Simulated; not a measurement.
# SrCl3O: from a guess to a relaxed structure

The task: take a trial cell of SrCl3O to zero force and stress.

Method: DFT PBE, scalar-relativistic, plane waves, PAW.

1 further run of the same task is left out (it didn't finish).

### 1 The system as given

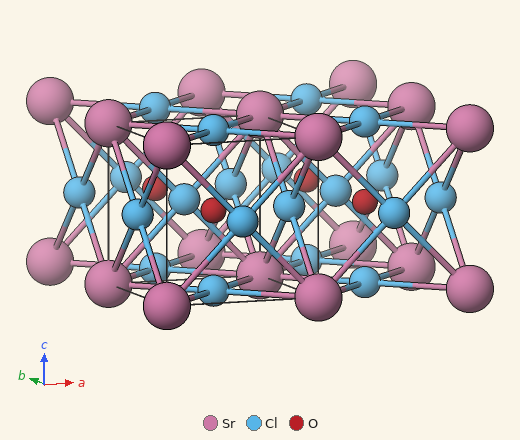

The starting structure, seen slightly off an axis (strontium pink, chlorine blue, oxygen red). 2×2×1 cells are drawn. Atoms on the faces are drawn again on the opposite ones.

Coordinates:

```
Sr Cl O
1.0
     4.89460    0.00000    0.00000
     0.00000    4.89460    0.00000
     0.00000    0.00000    4.89460
Sr Cl O
1 3 1
Cartesian
  0.0000 0.0000 0.0000
  2.4473 2.4473 0.0000
  0.0000 2.4473 2.4473
  2.4473 0.0000 2.4473
  2.4473 2.4473 2.4473
```

The cell is invented: species swapped into a database cell of NaNbO3 (Pm-3m, No. 221), with Sr on the Na sites, O on the Nb sites and Cl on the O sites. Lengths come from tabulated atomic sizes and are only a guess.

### 2 A first look at the guess

input.yaml reads:

```yaml
crystal:
  lattice:
    - [4.89459807, 0.0, 0.0]
    - [0.0, 4.89459807, 0.0]
    - [0.0, 0.0, 4.89459807]
  atoms:
    - { symbol: Sr, position: [0.0, 0.0, 0.0] }
    - { symbol: Cl, position: [0.5, 0.5, 0.0] }
    - { symbol: Cl, position: [0.0, 0.5, 0.5] }
    - { symbol: Cl, position: [0.5, 0.0, 0.5] }
    - { symbol: O, position: [0.5, 0.5, 0.5] }
basis:
  ecutwfc: 420
kpoints:
  mp_grid: { grid: [4, 4, 4] }
hamiltonian:
  xc: pbe
scf:
  occupations: { method: gaussian, width: 0.1 }
  lower_state_search: "off"
output:
  forces: true
  stress: true
  eigenvalues: true
```

On the command line:

```
dft run input.yaml --threads 1 --pin off --max-ram 2048MiB --backend cpu --events-out ev --progress --plain --runs-dir out
```

Output, shortened:

```text
[...]
SCF converged after 7 iterations
Free energy (F): -7351.433814 eV
[...]
E sigma→0 (E₀):  -7351.414935 eV
Entropy (-TS):   -0.037758 eV (-7.552 meV/atom)
Fermi energy:    5.010414 eV
[...]
--- Forces (eV/Å), atoms counted from 1 ---
  atom   1  Sr    -0.00000000     0.00000000     0.00000000
  atom   2  Cl     0.00000000     0.00000000     0.00000000
  atom   3  Cl     0.00000000     0.00000000    -0.00000000
  atom   4  Cl    -0.00000000    -0.00000000    -0.00000000
  atom   5  O      0.00000000    -0.00000000     0.00000000
[...]
--- Stress (GPa, compression-positive) ---
       -3.809368       0.000000       0.000000
        0.000000      -3.809368       0.000000
        0.000000       0.000000      -3.809368
  P = ⅓ Tr σ = -3.8094 GPa (-38.094 kbar)
--- Band table (eV; the first three rows and the last of 10) ---
  k-point 0: bands = ["-31.2163", "-13.1059", "-13.1059", "-13.1059", "-12.6457", "-9.4599", "-9.4599", "-9.3345", "-0.2777", "-0.2777", "-0.2777", "2.3649", "2.3649", "2.3649", "2.5483", "2.5483", "2.5483", "5.9786", "5.9786", "5.9786", "7.1980", "7.8065", "7.8065", "8.8565"]
[...]
```

It took 2.1 s on 1 thread of Arm Neoverse V1, shared host; peak memory 0.33 GiB.

Read-out: pressure -3.8 GPa, largest force 0.00 eV/Å, gap on this mesh none (metal). The relaxation goes to the converged mesh at once.

### 3 Spin check on a coarse mesh

Edit input.yaml of step 2 so:

```diff
@@ -10,3 +10,3 @@
     - { symbol: Cl, position: [0.5, 0.0, 0.5] }
-    - { symbol: O, position: [0.5, 0.5, 0.5] }
+    - { symbol: O, position: [0.5, 0.5, 0.5], spin: 1.0 }
 basis:
@@ -24 +24,4 @@
   eigenvalues: true
+  populations: true
+magnetization:
+  spin_polarized: true
```

On the command line:

```
dft run input.yaml --threads 1 --pin off --max-ram 2048MiB --backend cpu --events-out ev --progress --plain --runs-dir out
```

Output, shortened:

```text
[...]
SCF converged after 13 iterations
Magnetization: 1.5000 μB (19.2500 up, 17.7500 down)
Absolute magnetization: 1.5261 μB (∫|ρ↑−ρ↓|, with the PAW one-centre terms)
Spin contamination: 0.0144 ħ² per cell (⟨S²⟩ above its minimum at these occupations)
[...]
       -0.000000      -3.487813       0.000000
       -0.000000       0.000000      -3.487813
  P = ⅓ Tr σ = -3.4878 GPa (-34.878 kbar)
--- Band table (eV; the first three rows and the last of 20) ---
[... band rows left out ...]
[...]
--- Löwdin populations: 5 sites ---
  site symbol       q [e]    m [muB]
     0     Sr      8.3334    -0.0037
     1     Cl      7.3865     0.1768
     2     Cl      7.3865     0.1768
     3     Cl      7.3865     0.1768
     4      O      6.2989     0.9786
  spilling = 0.005628 (of n_electrons = 37.000000)
```

Run time: 6.7 s. Hardware: 1 thread of Arm Neoverse V1, shared host; peak memory 0.36 GiB.

Site by site:

| atom | moment in the atom's sphere (μB) | Löwdin electrons |
| --- | --- | --- |
| Sr1 | 0.00 | 8.33 |
| Cl2 | 0.15 | 7.39 |
| Cl3 | 0.15 | 7.39 |
| Cl4 | 0.15 | 7.39 |
| O5 | 0.96 | 6.30 |

The Löwdin counts miss 0.21 of the 37 electrons, which the atomic orbitals do not span, so they are no charges.

The same cell is solved with trial moments on O. The largest site moment that stays is 0.96 μB and the cell's total 1.50 μB. The workflow keeps spin only above 0.25 μB on a site, so spin is kept from here on.

### 4 Full relaxation

input.yaml reads:

```yaml
crystal:
  lattice:
    - [4.89459807, 0.0, 0.0]
    - [0.0, 4.89459807, 0.0]
    - [0.0, 0.0, 4.89459807]
  atoms:
    - { symbol: Sr, position: [0.0, 0.0, 0.0] }
    - { symbol: Cl, position: [0.5, 0.5, 0.0], spin: 0.17 }
    - { symbol: Cl, position: [0.0, 0.5, 0.5], spin: 0.17 }
    - { symbol: Cl, position: [0.5, 0.0, 0.5], spin: 0.17 }
    - { symbol: O, position: [0.5, 0.5, 0.5], spin: 1.05 }
basis:
  ecutwfc: 420
kpoints:
  mp_grid: { grid: [8, 8, 8] }
hamiltonian:
  xc: pbe
scf:
  occupations: { method: gaussian, width: 0.1 }
output:
  forces: true
  stress: true
  eigenvalues: true
  populations: true
magnetization:
  spin_polarized: true
relax:
  adjacent_minimum: "off"
  f_tol: 0.01
  max_steps: 80
  cell: { stress_tol: 0.05 }
```

On the command line:

```
dft run input.yaml --threads 1 --pin off --max-ram 2048MiB --backend cpu --events-out ev --progress --plain --runs-dir out
```

Output:

```text
Warning: RAYON_NUM_THREADS=1 ignored (pool sized by the plan → 1); use --threads N
Engine: dft, aarch64-unknown-linux-gnu
Pseudopotentials: kind: paw
Pseudopotential: Sr, paw, valence charge 10, recommended cutoff 420 eV (normal), Sr.paw
Pseudopotential: Cl, paw, valence charge 7, recommended cutoff 420 eV (normal), Cl.paw
Pseudopotential: O, paw, valence charge 6, recommended cutoff 420 eV (normal), O.paw
Functional definition: PBE
  parameter kappa = 0.804
  parameter beta = 0.06672455060314922
  exchange = pbe_x(kappa = kappa, mu = beta*pi^2/3)
  correlation = pbe_c(beta = beta)
Crystal: 5 atoms, lattice volume = 117.260 Å³
Basis set: ecut = 420 eV, 2301 PW (Γ), exchange–correlation on 72×72×72 points (8 copies of the dense FFT grid, shifted against one another)
Bands: 25, of which v1, the nominal top of the filled ones, is band 19 counted from 1 (18 counted from 0)
Symmetry: 48 space group operations
Space group: Pm-3m (ITA 221), of the structure as read, at distance tolerance 4.9e-5 Å
Magnetic group: BNS 221.92 (UNI 1594), of the structure as read, at distance tolerance 4.9e-5 Å
k-points: 35 of 512
Non-local potential: Sr, projectors of the file, l = 0: 3, l = 1: 2, l = 2: 2
Non-local potential: Cl, projectors of the file, l = 0: 2, l = 1: 2, l = 2: 2
Non-local potential: O, projectors of the file, l = 0: 2, l = 1: 2, l = 2: 1
PAW form: soft (Blöchl's): semilocal exchange-correlation on the pseudo side does not see the compensation charge
PAW one-centre angular grid: Sr, 110 points (default); XC on 64 Gauss nodes
PAW one-centre angular grid: Cl, 110 points (default); XC on 64 Gauss nodes
PAW one-centre angular grid: O, 110 points (default); XC on 64 Gauss nodes
Initial density: superposition of atomic densities (chi_scale 0.1, normalization cell, long waves kept (reshape's long-wave potential 0.01 eV rms))
Starting moments: Σ|m| = 1.56 μB on 4 of 5 sites
Initial wavefunctions: pseudopotential atomic-orbital guess
Functional: x = pbe(κ = 0.804, μ = 0.2195149727645171), c = pbe(β = 0.06672455060314922)
SCF iter   1: F=—  HF=-7354.112776 eV  |F-HF|=—  |Δ(HF+E_count)|=         —  Δρ=4.01e-2 (↑4.01e-2 ↓3.82e-2)  dr2=1.31e1  dr2_m=1.20e-2  M=1.077 μB ∫|m|=1.160 μB  β_m=0.30  ethr=3.10e-3  ⟨swp⟩=8.6  Hψ=10615  notcnv=0
preconditioner: auto → Kerker (q_TF=auto, 2.251 Å⁻¹)  [metal: Δε(μ)=0.003 eV  Ē_g=7.962 eV  σ=0.100 eV  W_gap=0.02  n_scr=26 (ndim 8)  ℏωp=18.5 eV  f_vac=0.000  D(μ)=4.69/eV (n_scr^D=32)]
spin=Collinear: Kerker preconditioning applied to the charge; magnetization (m = ρ↑ − ρ↓) channel mixes plain (no charge-response kernel on spin).
SCF iter   2: F=—  HF=-7352.636683 eV  |F-HF|=—  |Δ(HF+E_count)|=    1.48e0  Δρ=1.81e-2 (↑1.81e-2 ↓1.75e-2)  dr2=2.33e0  dr2_m=8.87e-2  M=0.750 μB ∫|m|=0.791 μB  β_m=0.30  ethr=3.10e-3  ⟨swp⟩=2.7  Hψ=3817  notcnv=0  defer=63
preconditioner: auto → Resta (q_TF=auto, 2.251 Å⁻¹)  ε∞=5.8  [insulator: Δε(μ)=0.405 eV  Ē_g=8.445 eV  σ=0.100 eV  W_gap=0.99  n_scr=26 (ndim 8)  ℏωp=18.5 eV  f_vac=0.000  D(μ)=0.01/eV (n_scr^D=0)  ε∞_Penn≈5.8]
spin=Collinear: Resta preconditioning applied to the charge; magnetization (m = ρ↑ − ρ↓) channel mixes plain (no charge-response kernel on spin).
SCF iter   3: F=—  HF=-7352.163544 eV  |F-HF|=—  |Δ(HF+E_count)|=   4.73e-1  Δρ=1.29e-2 (↑1.29e-2 ↓1.07e-2)  dr2=1.13e0  dr2_m=5.11e-2  M=0.750 μB ∫|m|=0.779 μB  β_m=0.30  ethr=3.10e-3  ⟨swp⟩=2.9  Hψ=2808  notcnv=0  defer=89
SCF iter   4: F=—  HF=-7351.745921 eV  |F-HF|=—  |Δ(HF+E_count)|=   4.18e-1  Δρ=7.28e-3 (↑7.28e-3 ↓6.61e-3)  dr2=1.82e-1  dr2_m=3.19e-2  M=0.750 μB ∫|m|=0.769 μB  β_m=0.30  ethr=3.05e-3  ⟨swp⟩=3.7  Hψ=3678  notcnv=0  defer=89
SCF iter   5: F=—  HF=-7351.701677 eV  |F-HF|=—  |Δ(HF+E_count)|=   4.42e-2  Δρ=7.37e-3 (↑4.57e-3 ↓7.37e-3)  dr2=5.57e-2  dr2_m=2.40e-2  M=0.749 μB ∫|m|=0.763 μB  β_m=0.30  ethr=4.92e-4  ⟨swp⟩=3.1  Hψ=4067  notcnv=0  defer=92
SCF iter   6: F=—  HF=-7351.697114 eV  |F-HF|=—  |Δ(HF+E_count)|=   4.56e-3  Δρ=3.95e-3 (↑3.95e-3 ↓3.79e-3)  dr2=3.89e-3  dr2_m=1.49e-2  M=0.748 μB ∫|m|=0.761 μB  β_m=0.30  ethr=1.50e-4  ⟨swp⟩=2.0  Hψ=3146  notcnv=0  defer=92
SCF iter   7: F=—  HF=-7351.702449 eV  |F-HF|=—  |Δ(HF+E_count)|=   5.33e-3  Δρ=3.29e-3 (↑3.29e-3 ↓2.61e-3)  dr2=3.21e-3  dr2_m=9.06e-3  M=0.747 μB ∫|m|=0.759 μB  β_m=0.30  ethr=1.05e-5  ⟨swp⟩=2.1  Hψ=2814  notcnv=0  defer=92
Mixer restart at iter 7: flushing history
spin-set hold released at iteration 7 (site moments contracting): the magnetisation degrees of freedom join the quasi-Newton model from the next iteration; the mixer history was flushed
SCF iter   8: F=—  HF=-7351.704438 eV  |F-HF|=—  |Δ(HF+E_count)|=   1.99e-3  Δρ=2.44e-3 (↑2.35e-3 ↓2.44e-3)  dr2=1.72e-3  dr2_m=6.00e-3  M=0.746 μB ∫|m|=0.757 μB  β_m=0.65  ethr=8.67e-6  ⟨swp⟩=1.4  Hψ=1693  notcnv=0  defer=92
SCF iter   9: F=—  HF=-7351.709414 eV  |F-HF|=—  |Δ(HF+E_count)|=   4.98e-3  Δρ=1.73e-3 (↑1.73e-3 ↓8.05e-4)  dr2=7.90e-3  dr2_m=2.38e-4  M=0.741 μB ∫|m|=0.753 μB  β_m=0.52  ethr=4.65e-6  ⟨swp⟩=2.0  Hψ=2915  notcnv=0  defer=92
SCF iter  10: F=—  HF=-7351.708361 eV  |F-HF|=—  |Δ(HF+E_count)|=   1.05e-3  Δρ=2.65e-4 (↑2.25e-4 ↓2.65e-4)  dr2=5.18e-5  dr2_m=5.23e-5  M=0.738 μB ∫|m|=0.750 μB  β_m=0.76  ethr=4.65e-6  ⟨swp⟩=2.0  Hψ=2718  notcnv=0  defer=92
SCF iter  11: F=—  HF=-7351.708270 eV  |F-HF|=—  |Δ(HF+E_count)|=   9.06e-5  Δρ=4.54e-5 (↑4.43e-5 ↓4.54e-5)  dr2=9.18e-7  dr2_m=1.95e-6  M=0.737 μB ∫|m|=0.750 μB  β_m=0.84  ethr=1.40e-7  ⟨swp⟩=2.0  Hψ=2821  notcnv=0  defer=92
SCF iter  12: F=—  HF=-7351.708272 eV  |F-HF|=—  |Δ(HF+E_count)|=   2.12e-6  Δρ=8.11e-6 (↑8.11e-6 ↓5.41e-6)  dr2=8.00e-8  dr2_m=3.86e-8  M=0.737 μB ∫|m|=0.750 μB  β_m=0.92  ethr=2.70e-10  ⟨swp⟩=11.0  Hψ=10232  notcnv=0
iter 13 did not close the SCF: its close was put off until two iterations running show no level that it waits for move by more than its bar (scf_convergence_deferred on its scf_iter line)
SCF iter  13: F=-7351.708272 eV  HF=-7351.708272 eV  |F-HF|=2.32e-9  |Δ(HF+E_count)|=   7.41e-8  Δρ=1.13e-6 (↑9.56e-7 ↓1.13e-6)  dr2=5.73e-9  dr2_m=2.81e-10  M=0.738 μB ∫|m|=0.751 μB  β_m=0.96  ethr=2.16e-10  ⟨swp⟩=3.6  Hψ=5087  notcnv=0
SCF iter  14: F=-7351.708272 eV  HF=-7351.708272 eV  |F-HF|=1.91e-10  |Δ(HF+E_count)|=   3.95e-9  Δρ=2.52e-7 (↑2.26e-7 ↓2.52e-7)  dr2=3.03e-10  dr2_m=1.04e-11  M=0.738 μB ∫|m|=0.751 μB  ethr=1.55e-11  ⟨swp⟩=1.2  Hψ=4903  notcnv=0
SCF 1 converged in 14 iterations: F = -7351.708272 eV  dr2 = 3.03e-10
relax step   1: F+E_penalty+E_count = -7351.70827246 eV  Δ(F+E_penalty+E_count) = +0.000e0 eV  max|allowed force component| = 1.517e-29 eV/Å  Δτ_max = 0.0000 Å  P = -4.276 GPa  Ω = 117.260 Å³  (14 SCF iters, dr2 threshold 1.00e-7 eV, accepted)
[... 20 lines left out ...]
relax step   2: F+E_penalty+E_count = -7351.91334255 eV  Δ(F+E_penalty+E_count) = -2.051e-1 eV  max|allowed force component| = 4.444e-30 eV/Å  Δτ_max = 0.0000 Å  P = -0.346 GPa  Ω = 104.765 Å³  energy of the carried Pulay correction = +8.154e-3 eV  (9 SCF iters, dr2 threshold 5.00e-7 eV, accepted)
[... 12 lines left out ...]
relax step   3: F+E_penalty+E_count = -7351.91482723 eV  Δ(F+E_penalty+E_count) = -1.485e-3 eV  max|allowed force component| = 3.537e-30 eV/Å  Δτ_max = 0.0000 Å  P = +0.083 GPa  Ω = 103.792 Å³  energy of the carried Pulay correction = +8.828e-3 eV  (6 SCF iters, dr2 threshold 2.99e-7 eV, accepted)
[... 11 lines left out ...]
relax step   4: F+E_penalty+E_count = -7351.91474504 eV  Δ(F+E_penalty+E_count) = +8.219e-5 eV  max|allowed force component| = 3.721e-30 eV/Å  Δτ_max = 0.0000 Å  P = -0.001 GPa  Ω = 103.979 Å³  energy of the carried Pulay correction = +8.698e-3 eV  (6 SCF iters, dr2 threshold 1.72e-8 eV, accepted)
[... 14 lines left out ...]
relax step   5: F+E_penalty+E_count = -7351.91008910 eV  Δ(F+E_penalty+E_count) = +4.656e-3 eV  max|allowed force component| = 5.614e-30 eV/Å  Δτ_max = 0.0000 Å  P = -0.089 GPa  Ω = 103.979 Å³  stress off target by 8.86e-2 GPa  SCF on the basis re-selected at this cell (its energy is not comparable with the rows above)  (8 SCF iters)
[... 11 lines left out ...]
relax step   6: F+E_penalty+E_count = -7351.91028589 eV  Δ(F+E_penalty+E_count) = -1.968e-4 eV  max|allowed force component| = 7.849e-30 eV/Å  Δτ_max = 0.0000 Å  P = +0.001 GPa  Ω = 103.781 Å³  energy of the carried Pulay correction = +1.427e-4 eV  (5 SCF iters, dr2 threshold 1.96e-8 eV, accepted)
[... 10 lines left out ...]
relax step   7: F+E_penalty+E_count = -7351.91016526 eV  Δ(F+E_penalty+E_count) = +1.206e-4 eV  max|allowed force component| = 2.748e-30 eV/Å  Δτ_max = 0.0000 Å  P = -0.001 GPa  Ω = 103.781 Å³  stress off target by 7.13e-4 GPa  SCF on the basis re-selected at this cell (its energy is not comparable with the rows above)  (6 SCF iters)
basis re-selected at this cell: Δ(F+E_penalty+E_count) = +1.206e-4 eV, ΔP = -0.002 GPa vs the last step (what re-selecting the basis moved, of the pressure what is left beyond the Pulay correction that the steps carried, after the strain that the cell walked since its last selection, with what the two solves' SCF thresholds leave and, on support functions, any second-order correction that the steps lacked; it is no measure of the basis error at this ecutwfc). This SCF's stress stands 7.13e-4 GPa from its target on what of the cell is left free (relax.cell.stress_tol is 5.00e-2 GPa) and its largest allowed force component is 2.75e-30 eV/Å (relax.f_tol is 1.00e-2 eV/Å): within both
SCF converged after 6 iterations
Magnetization: 0.7260 μB (18.8630 up, 18.1370 down)
Absolute magnetization: 0.7390 μB (∫|ρ↑−ρ↓|, with the PAW one-centre terms)
Spin contamination: 0.0035 ħ² per cell (⟨S²⟩ above its minimum at these occupations)
Per-site moments (μB) at R_I (Å): [(-0.000818097708862407, 1.370720288325657), (0.0779601801271649, 0.9692456109850517), (0.07796018012716484, 0.9692456109850517), (0.07796018012716484, 0.9692456109850517), (0.44097880813174123, 0.9692456109850517)]
Free energy (F): -7351.910165 eV
Harris-Foulkes:  -7351.910165 eV  (|F-HF|=0.00e0)
Internal energy: -7351.907411 eV  (E = F + TS)
E sigma→0 (E₀):  -7351.908788 eV
Entropy (-TS):   -0.002754 eV (-0.551 meV/atom)
Fermi energy:    6.461819 eV
--- Per-component energies (eV) ---
  E_band       = -138.264453
  E_kinetic    = 893.873274
  E_local      = -1586.574861  (includes V_loc(G=0)·N_el)
  E_nonlocal   = 335.718314
  E_hartree    = 450.830038
  E_xc         = -566.266741
  E_vxc        = -619.345863  (∫ρ·V_xc dr)
  E_paw        = -4827.599205  (= ΣΔE_a)
  E_vpaw       = -63.597826  (= ΣTr[D̂ρ^β])
  E_aug_tail   = 0.002432  (compensation charges beyond the density's cutoff)
  E_ewald      = -2051.890663
  E_smearing   = -0.002754  (= −TS)
  E_closure    = -0.000000  (closes the sum)
  Σ components = -7351.910165   (vs F -7351.910165, Δ=0.00e0)
--- Forces (eV/Å), atoms counted from 1 ---
  atom   1  Sr     0.00000000    -0.00000000    -0.00000000
  atom   2  Cl     0.00000000    -0.00000000     0.00000000
  atom   3  Cl    -0.00000000     0.00000000    -0.00000000
  atom   4  Cl    -0.00000000     0.00000000     0.00000000
  atom   5  O     -0.00000000    -0.00000000    -0.00000000
  max |Σ_I F_I| component: 3.02e-30 eV/Å
--- Stress (GPa, compression-positive) ---
       -0.000713      -0.000000      -0.000000
       -0.000000      -0.000713       0.000000
       -0.000000       0.000000      -0.000713
  P = ⅓ Tr σ = -0.0007 GPa (-0.007 kbar)
--- Band table (eV; the first three rows and the last of 70) ---
  k-point 0 ↑: bands = ["-29.4942", "-12.2975", "-11.4155", "-11.4155", "-11.4155", "-8.3691", "-8.3691", "-8.2383", "0.1555", "0.1555", "0.1555", "3.4737", "3.4737", "3.4737", "3.6470", "3.6470", "3.6470", "7.3776", "7.3776", "7.3776", "8.9084", "9.0743", "9.0743", "10.2200", "10.2200"]
  k-point 1 ↑: bands = ["-29.4940", "-12.2795", "-11.4187", "-11.4145", "-11.4145", "-8.4302", "-8.3657", "-8.2424", "0.1798", "0.1798", "0.3825", "3.3834", "3.4144", "3.4144", "3.5455", "3.6029", "3.6029", "7.0480", "7.3757", "7.3757", "9.1897", "9.2305", "9.2999", "10.2634", "10.4266"]
  k-point 2 ↑: bands = ["-29.4936", "-12.2365", "-11.4217", "-11.4122", "-11.4122", "-8.6170", "-8.3576", "-8.2108", "0.2415", "0.2415", "0.9902", "3.1830", "3.2587", "3.2587", "3.3530", "3.5137", "3.5137", "6.1912", "7.3723", "7.3723", "9.6629", "9.8595", "9.9107", "10.3759", "10.9795"]
  k-point 34 ↓: bands = ["-29.4908", "-11.4499", "-11.4499", "-11.4499", "-10.9549", "-8.7329", "-8.7329", "-8.7329", "1.7299", "1.7299", "1.7299", "3.2363", "4.3478", "4.3478", "4.3478", "4.5104", "4.5104", "4.5104", "4.5772", "4.5772", "9.8697", "10.4809", "10.4809", "10.4809", "11.5352"]
--- Relaxed structure (5 steps of the walk, 5 accepted, 2 SCFs on fresh bases) ---
  F+E_penalty+E_count = -7351.91016526 eV   max|allowed force component| = 2.748e-30 eV/Å   (the final SCF, on the basis selected at the relaxed cell)
  cell:  # Å, volume = 103.7814 Å³
    - [4.699372659321463, -1.604941620322708e-35, 1.5407439555097887e-33]
    - [-5.2963073470648995e-34, 4.699372659321463, -1.0271626370065257e-33]
    - [5.135813185032629e-34, -1.0271626370065257e-33, 4.699372659321463]
  atoms:
    - { symbol: Sr, position: [-4.975891531862327e-35, 2.754364999518467e-35, 2.9101177822285774e-36] }
    - { symbol: Cl, position: [0.5, 0.5, 4.0987574395898687e-38] }
    - { symbol: Cl, position: [3.098660624454575e-35, 0.5, 0.5] }
    - { symbol: Cl, position: [0.5, -8.525415474697294e-36, 0.5] }
    - { symbol: O, position: [0.5, 0.5, 0.5] }
--- Löwdin populations: 5 sites ---
  site symbol       q [e]    m [muB]
     0     Sr      8.3470    -0.0020
     1     Cl      7.3482     0.0933
     2     Cl      7.3482     0.0933
     3     Cl      7.3482     0.0933
     4      O      6.3671     0.4502
  spilling = 0.006526 (of n_electrons = 37.000000)
```

Run time: 96 s. Hardware: 1 thread of Arm Neoverse V1, shared host; peak memory 0.47 GiB.

Step by step:

| step | energy from step 1 (eV/cell) | largest force component (eV/Å) | pressure (GPa) | volume (Å³) |
| --- | --- | --- | --- | --- |
| 1 | 0.0000 | 0.0000 | -4.28 | 117.26 |
| 2 | -0.2051 | 0.0000 | -0.35 | 104.77 |
| 3 | -0.2066 | 0.0000 | 0.08 | 103.79 |
| 4 | -0.2065 | 0.0000 | 0.00 | 103.98 |
| 5 | -0.2018 | 0.0000 | -0.09 | 103.98 |
| 6 | -0.2020 | 0.0000 | 0.00 | 103.78 |
| 7 | -0.2019 | 0.0000 | 0.00 | 103.78 |

Step 1 is the start. Steps 5, 7 each repeat the geometry before them on a plane-wave basis chosen anew, so the energy can jump there without any move.

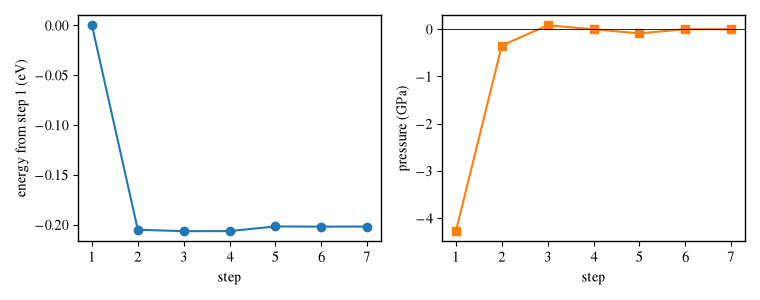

Energy and pressure along the relaxation.

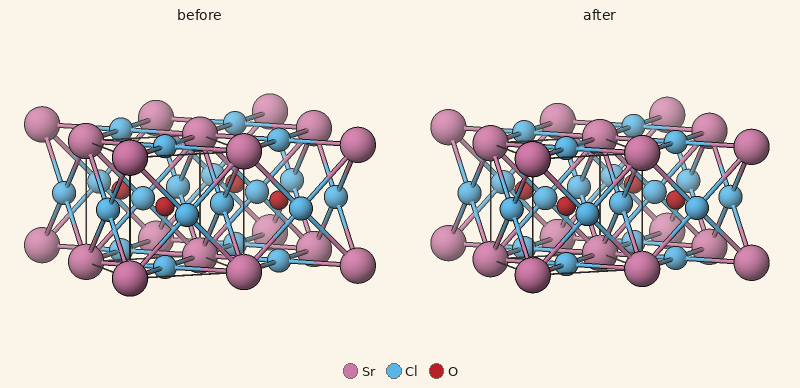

The structure before (left) and after (right) the relaxation, drawn at the same scale.

|  | before | after | change |
| --- | --- | --- | --- |
| a (Å) | 4.895 | 4.699 | -4.0 % |
| b (Å) | 4.895 | 4.699 | -4.0 % |
| c (Å) | 4.895 | 4.699 | -4.0 % |
| volume (Å³/atom) | 23.45 | 20.76 | -11.5 % |
| shortest distance (Å) | 2.447 | 2.350 | -4.0 % |
| space group (0.01 Å) | Pm-3m | Pm-3m | same |

Forces and stress were held to the start's 48 operations: a distortion of lower symmetry was not tested.

Per atom:

| atom | moment in the atom's sphere (μB) | Löwdin electrons |
| --- | --- | --- |
| Sr1 | 0.00 | 8.35 |
| Cl2 | 0.08 | 7.35 |
| Cl3 | 0.08 | 7.35 |
| Cl4 | 0.08 | 7.35 |
| O5 | 0.44 | 6.37 |

The Löwdin counts miss 0.24 of the 37 electrons, which the atomic orbitals do not span, so they are no charges.

(Continued in part 2 of 2.)
